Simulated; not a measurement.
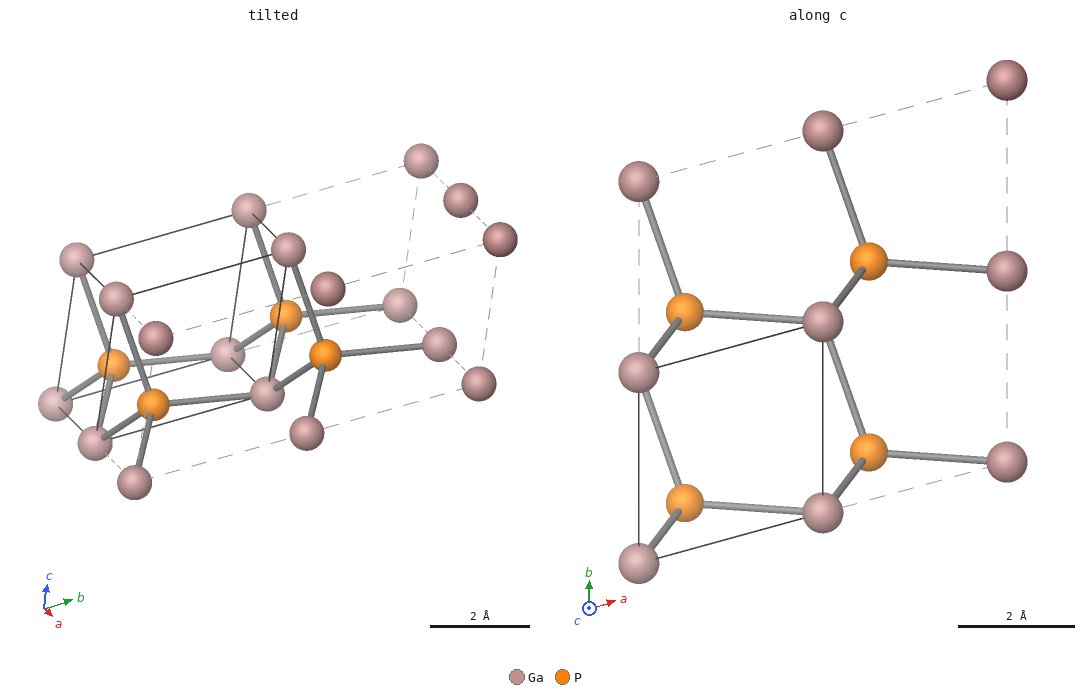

A ball-and-stick rendering, viewed slightly off an axis and along the c axis. The simulation cell (solid box) is repeated to 2×2×1 cells.

Input
```yaml
crystal:
  lattice:
    - [0.0, 2.8344152589, 2.630686661]
    - [2.8344152589, 0.0, 2.630686661]
    - [2.8344152589, 2.8344152589, 0.0]
  atoms:
    - { symbol: Ga, position: [0.0, 0.0, 0.0] }
    - { symbol: P, position: [0.25, 0.25, 0.25] }
kpoints:
  mp_grid: { grid: [6, 6, 6] }
hamiltonian:
  xc: r2scan
scf:
  occupations: { method: fixed }
dielectric: {}
```
Run as:
```sh
dft run input.yaml --threads 2 --pin off --max-ram 20275MiB --backend cpu --events-out ev --progress --plain --runs-dir out
```

The numbers come from DFT, r2SCAN, plane waves, PAW, using a plane-wave cutoff of 500 eV, k-point mesh 6×6×6, no spin polarisation.

What does the calculation say: metal or gapped?

Answer. A semiconductor at this level, with a gap of 1.36 eV, indirect; the smallest direct gap is 1.69 eV.

Estimate ε∞.

Answer. ε∞ averages 9.8.

Origin of the cell: a structure type filled with these elements by a generator (whether the compound takes this form wasn't checked). The cell was then strained or its atoms displaced on purpose. A calculation with the program used it as input.

Cost: the run behind this (2 atoms in its input) needed 55 s (wall time) on 2 threads of AMD EPYC 7R13 (Zen 3), with a peak memory of 0.99 GiB. The host was shared, and the program was a development build.
